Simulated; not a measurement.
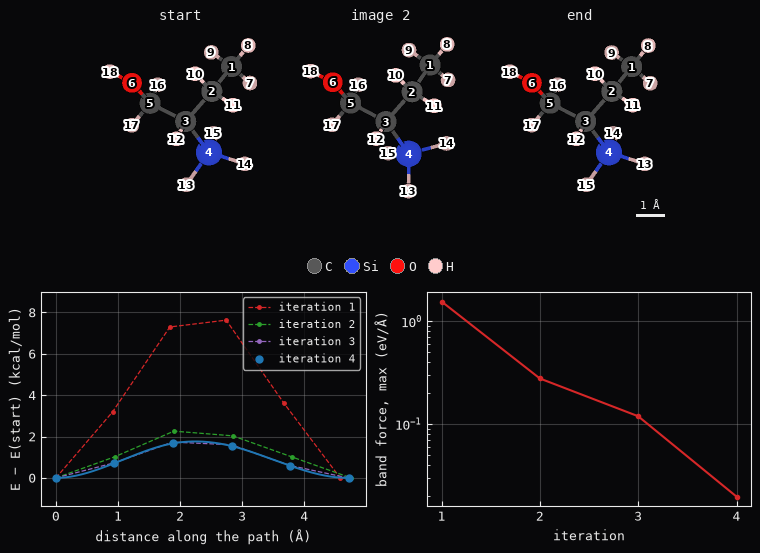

NEB run on C$_{4}$H$_{12}$OSi. Images are numbered from 0 (start) to 5 (end). The plot follows the band through its iterations. A ball-and-stick model, seen at a tilt.

Theory: RKS r2SCAN/STO-3G. Set-up: 4 movable images; no climbing image; force threshold 0.05 eV/Å; iteration limit 60; starting path by image-dependent pair potential.

### Did the band converge, and can the barrier be trusted?

The run is converged, with reservations. The band converged in 4 iterations. The largest component of the band force went from 1.6 to 0.02 eV/Å. No image climbed, so unless symmetry puts the highest image on the saddle point, the true maximum along this path can be higher. The first iteration put the highest image at 7.63 kcal/mol. The barrier is about 1.67 kcal/mol in both directions, with image 2 at the top; the ends have the same energy.

Limits of the set-up: STO-3G is a minimal basis, so the numbers are rough.

The run took 100 s on 1 thread of Intel(R) Xeon(R) Platinum 8488C (Sapphire Rapids), on a shared host, peak memory 0.16 GiB.
